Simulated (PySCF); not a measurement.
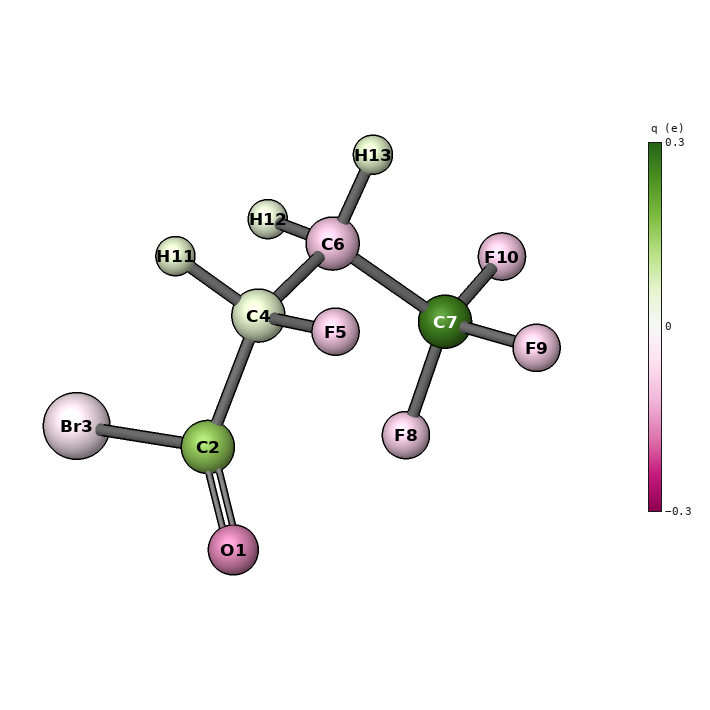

Atoms are coloured by their Hirshfeld charges. The geometry was computed by an optimisation with GFN2-xTB. No frequency run is at hand to confirm it as a minimum. Properties computed with PBE0/pcSseg-1, gas phase (PySCF 2.14.0).

Give the Hirshfeld charges atom by atom.

| atom | value (e) |
| --- | --- |
| O1 | −0.16 |
| C2 | 0.16 |
| Br3 | −0.04 |
| C4 | 0.06 |
| F5 | −0.09 |
| C6 | −0.10 |
| C7 | 0.26 |
| F8 | −0.08 |
| F9 | −0.09 |
| F10 | −0.09 |
| H11 | 0.06 |
| H12 | 0.05 |
| H13 | 0.07 |

The geometry is semi-empirical. Around Br such bond lengths and angles can be off by a tenth of an ångström or more and by several degrees, and values that hang on the shape move with them.

The PBE0/pcSseg-1 NMR shielding run behind this (13 atoms in its input) needed 1.7 min (wall time) on one thread (processor not recorded).
